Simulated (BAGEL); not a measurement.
**A workflow on AlBNH4F (SMILES [NH2][AlH][BH]F)**

Aim: a single-point energy (HF/def2-SVP), then the energy (NEVPT2(2,2)/def2-SVP), then the energy (CASPT2(2,2)/def2-SVP) of AlBNH4F. 

The calculation is run with BAGEL 1.2.2.

2 further runs of the same task are left out: 2 set aside as unsound or not needed.

**1. Starting point**

AlBNH4F has 8 atoms, charge 0, and is taken as a singlet. As SMILES, `[NH2][AlH][BH]F`. The Al2–H7 distance was set to 1.828 Å, away from the relaxed value.

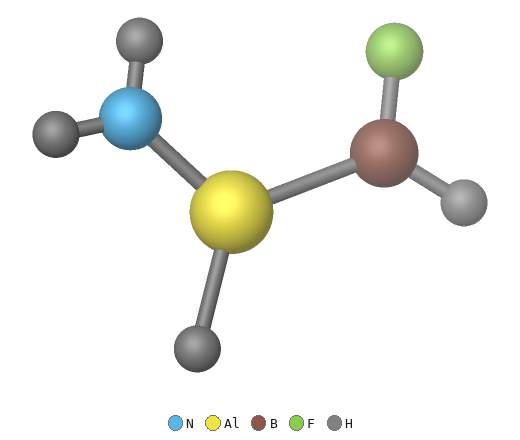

Viewed from a chosen angle; nitrogen blue, aluminium yellow, boron brown, fluorine green, hydrogen grey.

**2. The energy at HF/def2-SVP (density fitting with svp-jkfit) (run 1)**

hf.json reads:

```json
{ "bagel" : [

{
  "title" : "molecule",
  "basis" : "svp",
  "df_basis" : "svp-jkfit",
  "angstrom" : "false",
  "geometry" : [
    { "atom" : "N", "xyz" : [ -2.17985011,  2.21696622, -0.03447238 ] },
    { "atom" : "Al", "xyz" : [  0.45310530,  0.34462557,  0.83272293 ] },
    { "atom" : "B", "xyz" : [  1.33296179, -2.84107473, -1.59160671 ] },
    { "atom" : "F", "xyz" : [ -0.18240959, -3.32182105, -3.53726873 ] },
    { "atom" : "H", "xyz" : [ -2.80459356,  3.75161280,  0.90339869 ] },
    { "atom" : "H", "xyz" : [ -3.27513537,  1.88720901, -1.55721370 ] },
    { "atom" : "H", "xyz" : [  2.17205121,  1.28406890,  3.67778498 ] },
    { "atom" : "H", "xyz" : [  3.08889530, -4.28709316, -1.39602006 ] }
  ]
},
{
  "title" : "hf"
},
{
  "title" : "print",
  "file" : "orbitals.molden",
  "orbitals" : "true"
}

]}
```

Run with:

```console
$ BAGEL_NUM_THREADS=1 BAGEL hf.json > hf.out
```

The log of the run:

```text
* using 1 threads per process

  ===============================================================
  ===============================================================

  *** Geometry ***

  { "atom" : "N", "xyz" : [     -2.179850,      2.216966,     -0.034472 ] },
  { "atom" : "Al", "xyz" : [      0.453105,      0.344626,      0.832723 ] },
  { "atom" : "B", "xyz" : [      1.332962,     -2.841075,     -1.591607 ] },
[... 4 lines of this table left out ...]
  { "atom" : "H", "xyz" : [      3.088895,     -4.287093,     -1.396020 ] },

  Number of auxiliary basis functions:      429

  Since a DF basis is specified, we compute 2- and 3-index integrals:
    o Being stored without compression. Storage requirement is 0.022 GB

  Number of basis functions:       80
  Number of electrons      :       38

    * METHOD: MOLECULE                             0.18

  *** RHF ***

  === Nuclear Repulsion ===
   127.9354563479

      * DIIS with orbital gradients will be used.

  === RHF iteration (svp) ===
      0       -422.39220304          0.02277773           0.05
      1       -422.54966113          0.01554159           0.05
      2       -422.64401647          0.00143217           0.05
[... 10 lines of this table left out ...]
     13       -422.64582216          0.00000001           0.05
    * SCF iteration converged.

    * Permanent dipole moment:
           (    0.292268,    -0.221878,     0.103755) a.u.

    * METHOD: HF                                   0.88

    * METHOD: PRINT                                0.01

  ===============================================================
```

Wall time 1.2 s (1 thread of Arm Neoverse V1, shared host); peak memory 0.15 GiB.

**3. A single-point energy at NEVPT2(2,2)/def2-SVP (density fitting with svp-jkfit) (run 2)**

calc.json reads:

```json
{ "bagel" : [

{
  "title" : "molecule",
  "basis" : "svp",
  "df_basis" : "svp-jkfit",
  "geometry" : [
    { "atom" : "N", "xyz" : [ -2.17985011,  2.21696622, -0.03447238 ] },
    { "atom" : "Al", "xyz" : [  0.45310530,  0.34462557,  0.83272293 ] },
    { "atom" : "B", "xyz" : [  1.33296179, -2.84107473, -1.59160671 ] },
    { "atom" : "F", "xyz" : [ -0.18240959, -3.32182105, -3.53726873 ] },
    { "atom" : "H", "xyz" : [ -2.80459356,  3.75161280,  0.90339869 ] },
    { "atom" : "H", "xyz" : [ -3.27513537,  1.88720901, -1.55721370 ] },
    { "atom" : "H", "xyz" : [  2.17205121,  1.28406890,  3.67778498 ] },
    { "atom" : "H", "xyz" : [  3.08889530, -4.28709316, -1.39602006 ] }
  ]
},
{ "title" : "hf" },
{ "title" : "nevpt2", "nstate" : 1, "nact" : 2, "nclosed" : 18, "active" : [17, 22], "maxiter" : 200, "natocc" : "true", "ncore" : 8 },
{ "title" : "print", "file" : "orbitals.molden", "orbitals" : "true" }

]}
```

Run with:

```console
$ BAGEL_NUM_THREADS=1 BAGEL calc.json > calc.out
```

The log of the run:

```text
* using 1 threads per process

  ===============================================================
  ===============================================================

  *** Geometry ***

  { "atom" : "N", "xyz" : [     -2.179850,      2.216966,     -0.034472 ] },
  { "atom" : "Al", "xyz" : [      0.453105,      0.344626,      0.832723 ] },
  { "atom" : "B", "xyz" : [      1.332962,     -2.841075,     -1.591607 ] },
[... 4 lines of this table left out ...]
  { "atom" : "H", "xyz" : [      3.088895,     -4.287093,     -1.396020 ] },

[... 23 lines left out ...]
    * SCF iteration converged.
[... 1 line left out ...]
    * Permanent dipole moment:
[... 28 lines left out ...]
    * Second-order optimization converged. *
[... 9 lines left out ...]
     * ci vector, state   0, <S^2> = 0.0000
       2.     0.9915961760
       .2    -0.1293716495

  === DF-NEVPT2 calculation ===

    * 3-index integral transformation done
    * assembly done

      NEVPT2 correlation energy:   -0.4830654570      0.15

          (+0)     -0.4609605841
          (+0)'    -0.0015117479
          (+1)     -0.0046258501
          (+1)'    -0.0000000000
          (+2)     -0.0000976646
          (-1)     -0.0076825538
          (-1)'     0.0000000000
          (-2)     -0.0081870565

      NEVPT2 total energy:       -423.1456558161

    * METHOD: NEVPT2                               3.67

    * METHOD: PRINT                                0.01

  ===============================================================
```

Wall time 5.1 s (1 thread of Arm Neoverse V1, shared host); peak memory 0.15 GiB.

**4. The energy at CASPT2(2,2)/def2-SVP (density fitting with svp-jkfit) (run 3)**

input.json reads:

```json
{ "bagel" : [

{
  "title" : "molecule",
  "basis" : "svp",
  "df_basis" : "svp-jkfit",
  "angstrom" : false,
  "geometry" : [
    { "atom" : "N", "xyz" : [ -2.17985011,  2.21696622, -0.03447238 ] },
    { "atom" : "Al", "xyz" : [  0.45310530,  0.34462557,  0.83272293 ] },
    { "atom" : "B", "xyz" : [  1.33296179, -2.84107473, -1.59160671 ] },
    { "atom" : "F", "xyz" : [ -0.18240959, -3.32182105, -3.53726873 ] },
    { "atom" : "H", "xyz" : [ -2.80459356,  3.75161280,  0.90339869 ] },
    { "atom" : "H", "xyz" : [ -3.27513537,  1.88720901, -1.55721370 ] },
    { "atom" : "H", "xyz" : [  2.17205121,  1.28406890,  3.67778498 ] },
    { "atom" : "H", "xyz" : [  3.08889530, -4.28709316, -1.39602006 ] }
  ]
},
{
  "title" : "hf"
},
{
  "title" : "casscf",
  "nstate" : 1,
  "nact" : 2,
  "nclosed" : 18,
  "active" : [17, 22],
  "maxiter" : 200,
  "natocc" : true
},
{
  "title" : "print",
  "file" : "orbitals.molden",
  "orbitals" : true
},
{
  "title" : "smith",
  "method" : "caspt2",
  "ms" : true,
  "xms" : true,
  "sssr" : true,
  "shift" : 0.2,
  "shift_imag" : true,
  "ncore" : 8
}

]}
```

Run with:

```console
$ BAGEL_NUM_THREADS=1 BAGEL input.json > input.out
```

The log of the run:

```text
* using 1 threads per process

  ===============================================================
  ===============================================================

  *** Geometry ***

  { "atom" : "N", "xyz" : [     -2.179850,      2.216966,     -0.034472 ] },
  { "atom" : "Al", "xyz" : [      0.453105,      0.344626,      0.832723 ] },
  { "atom" : "B", "xyz" : [      1.332962,     -2.841075,     -1.591607 ] },
[... 4 lines of this table left out ...]
  { "atom" : "H", "xyz" : [      3.088895,     -4.287093,     -1.396020 ] },

[... 25 lines left out ...]
    * Permanent dipole moment:
[... 37 lines left out ...]
     * ci vector, state   0, <S^2> = 0.0000
[... 21 lines left out ...]
       #      aibj      arbs      arbi      airj      risj      airs      arst      rist         Etot      error   time
[... 9 lines left out ...]
      ------------------------------------------------------------------------------------------------------------------

    * CASPT2 energy : state  0     -423.1495706774
        w/o shift correction       -423.1474158800
        reference weight              0.8745111536

    * METHOD: SMITH                                0.52

  ===============================================================
```

It took 5.4 s on 1 thread of Arm Neoverse V1, shared host; peak memory 0.16 GiB.

**5. What came out**

| quantity | value |
| --- | --- |
| run 1, HF/def2-SVP: total energy | -422.64582 Eh |
| run 1, HF/def2-SVP: dipole moment | 0.97 D |
| run 1, HF/def2-SVP: HOMO energy | -10.15 eV |
| run 1, HF/def2-SVP: LUMO energy | 1.09 eV |
| run 1, HF/def2-SVP: HOMO–LUMO gap | 11.24 eV |
| run 2, NEVPT2(2,2)/def2-SVP: total energy | -423.14566 Eh |
| run 3, CASPT2(2,2)/def2-SVP: total energy | -423.14957 Eh |
